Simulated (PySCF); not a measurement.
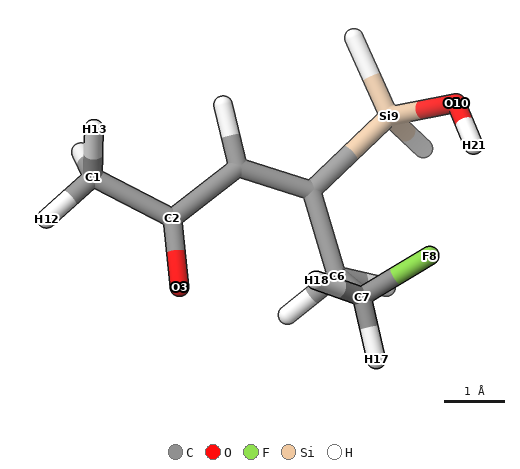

Fig. 1: The input geometry (stick view, seen at a tilt; atoms are numbered from 1 in the order of the input).

# NMR shielding calculation, with input and output: C6H11FO2Si

C6H11FO2Si, computed with GIAO PBE0/pcSseg-1 NMR shielding, non-relativistic, gas phase (PySCF 2.14.0).

The geometry comes from this level: GFN2-xTB. It belongs to a series of runs on one base structure; here: H on C replaced by COCH3. Figures and captions count atoms from 1; the log counts them from 0 in places.

The program's output:
```
coarse grid: 18224 points
cycle   1  E = -774.0308406657  dE =  1.324e+00  |g| = 1.101e+00  |ddm| = 4.117e+00
cycle   2  E = -773.5194557662  dE =  5.114e-01  |g| = 1.970e+00  |ddm| = 3.008e+00
cycle   3  E = -774.2380530030  dE = -7.186e-01  |g| = 2.848e-01  |ddm| = 2.381e+00
cycle   4  E = -774.2534954586  dE = -1.544e-02  |g| = 1.008e-01  |ddm| = 3.123e-01
cycle   5  E = -774.2551142812  dE = -1.619e-03  |g| = 3.119e-02  |ddm| = 1.004e-01
cycle   6  E = -774.2553086852  dE = -1.944e-04  |g| = 6.860e-03  |ddm| = 3.089e-02
cycle   7  E = -774.2553168608  dE = -8.176e-06  |g| = 2.480e-03  |ddm| = 6.737e-03
final grid: 172288 points
cycle   8  E = -774.3417299679  dE = -3.260e-05  |g| = 1.419e-02  |ddm| = 3.864e-02
cycle   9  E = -774.3416317490  dE =  9.822e-05  |g| = 2.637e-02  |ddm| = 3.338e-02
cycle  10  E = -774.3417703799  dE = -1.386e-04  |g| = 2.666e-03  |ddm| = 2.317e-02
cycle  11  E = -774.3417717669  dE = -1.387e-06  |g| = 4.925e-04  |ddm| = 2.538e-03
cycle  12  E = -774.3417718010  dE = -3.414e-08  |g| = 2.333e-04  |ddm| = 5.355e-04
cycle  13  E = -774.3417718122  dE = -1.122e-08  |g| = 6.214e-05  |ddm| = 2.301e-04
cycle  14  E = -774.3417718131  dE = -8.470e-10  |g| = 2.028e-05  |ddm| = 7.003e-05
```

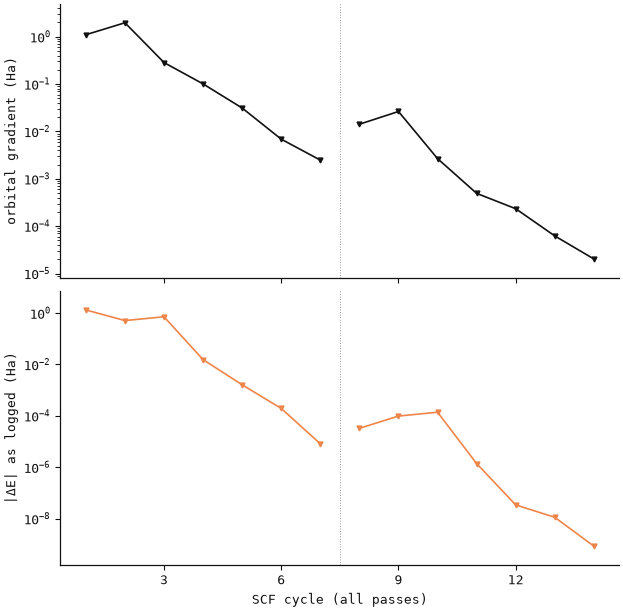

Fig. 2: Convergence of the self-consistent field: orbital gradient and size of the energy change against the SCF cycle. The dotted line marks the change from a coarse to the final integration grid. The first 7 cycles use a coarse grid, the final grid takes over at cycle 8, and the field converges after 14 cycles in all.

```
converged SCF energy = -774.3417718131

GIAO shielding tensors (ppm)
atom      isotropic    diamagn.    paramagn.     s11        s22        s33       span
  0 C      150.884     252.856    -101.972    129.612    134.228    188.811     59.199
  1 C      -17.403     248.796    -266.199   -101.202    -50.066     99.059    200.260
  2 O     -341.102     406.174    -747.276   -990.236   -378.480    345.410   1335.646
  3 C       47.568     260.736    -213.168    -58.340     61.363    139.681    198.021
  4 C       11.347     265.731    -254.384    -82.634    -54.849    171.525    254.159
  5 C      148.145     251.247    -103.101    128.972    149.723    165.741     36.769
  6 C       94.811     244.908    -150.097     62.131     77.340    144.962     82.832
  7 F      416.721     476.147     -59.426    384.227    400.001    465.936     81.709
  8 Si     368.108     880.946    -512.838    346.174    361.629    396.523     50.349
  9 O      322.193     388.683     -66.490    286.658    313.317    366.604     79.946
 10 H       29.155      29.453      -0.298     26.122     29.090     32.253      6.131
 11 H       29.607      28.063       1.544     26.340     28.157     34.325      7.986
 12 H       29.203      29.532      -0.329     26.332     28.674     32.603      6.271
 13 H       24.876      37.089     -12.213     21.100     22.651     30.876      9.776
 14 H       29.031      32.571      -3.539     25.523     28.711     32.859      7.336
 15 H       27.832      33.176      -5.344     23.845     27.537     32.114      8.270
 16 H       26.589      28.892      -2.303     22.137     26.961     30.668      8.532
 17 H       26.906      31.798      -4.892     22.144     27.384     31.190      9.045
 18 H       26.459      29.940      -3.481     23.883     24.418     31.077      7.194
 19 H       26.863      30.218      -3.354     23.547     25.449     31.594      8.046
 20 H       29.493      32.757      -3.264     18.870     25.984     43.626     24.757
```

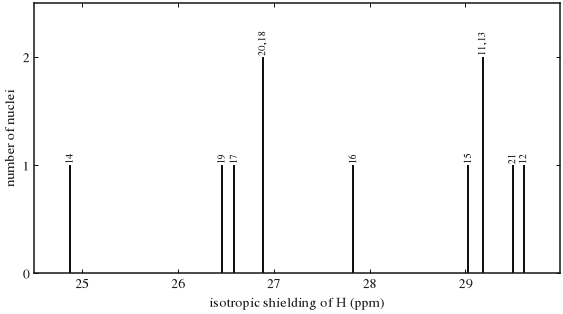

Fig. 3: Isotropic shieldings of the hydrogen nuclei in this fixed geometry, labelled by atom number; shielding grows to the right, so chemical shift grows to the left. The least shielded is H14 (24.9 ppm), the most shielded H12 (29.6 ppm).

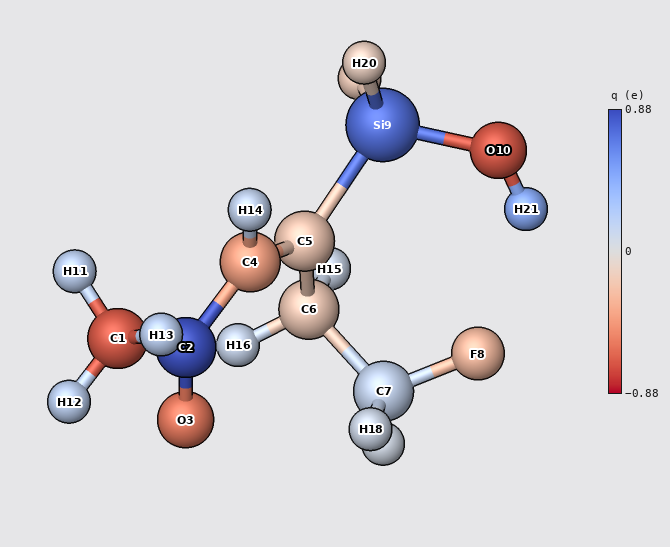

Fig. 4: ESP-fitted charges, as the colour of each atom (ball-and-stick view, seen at a tilt; atoms are numbered from 1 in the order of the input). By element: C −0.67 to +0.84, O −0.68 to −0.55, F −0.26, Si +0.72 and H −0.16 to +0.43 e.

This output came from the following input.

Input file:
```
{"job": {"kind": "nmr", "xc": "PBE0", "basis": "pcSseg-1"}, "charge": 0, "multiplicity": 1}
C      3.278854    -0.506345    -0.069466
C      1.813646    -0.649853    -0.410987
O      1.434810    -1.358281    -1.323042
C      0.925728     0.134348     0.457957
C     -0.407436     0.020927     0.553468
C     -1.184748    -0.932493    -0.307233
C     -1.479742    -0.326823    -1.675017
F     -2.336019     0.752954    -1.556121
Si    -1.403556     1.106505     1.762555
O     -2.260992     2.226274     0.973768
H      3.442506    -0.758129     0.976555
H      3.876575    -1.156617    -0.702841
H      3.584014     0.527652    -0.221019
H      1.432239     0.834385     1.108455
H     -2.129615    -1.193195     0.174456
H     -0.609308    -1.841651    -0.489738
H     -1.983397    -1.045806    -2.326521
H     -0.569048     0.041326    -2.151731
H     -2.277015     0.194057     2.507371
H     -0.508154     1.886772     2.603874
H     -2.648263     2.060936     0.114785
```

The first line tells a small driver script what to run in PySCF; the rest is the geometry in Å.

Launched with:
```bash
OMP_NUM_THREADS=1 python <driver script> task.json out
```

Summary:

```tsv
quantity	value
outcome	converged
total energy	−774.341772 hartree
HOMO	−7.33 eV
LUMO	−2.06 eV
dipole moment	1.69 D
isotropic shielding, C	−17.4 to 150.9 ppm
isotropic shielding, O	−341.1 to 322.2 ppm
isotropic shielding, F	416.7 ppm
isotropic shielding, Si	368.1 ppm
isotropic shielding, H	24.9 to 29.6 ppm
hardware	1 CPU thread, shared host
wall time	49 s
peak memory	1.1 GiB
```

Hardware used: one thread of Arm Neoverse V1. The machine was shared with other jobs.
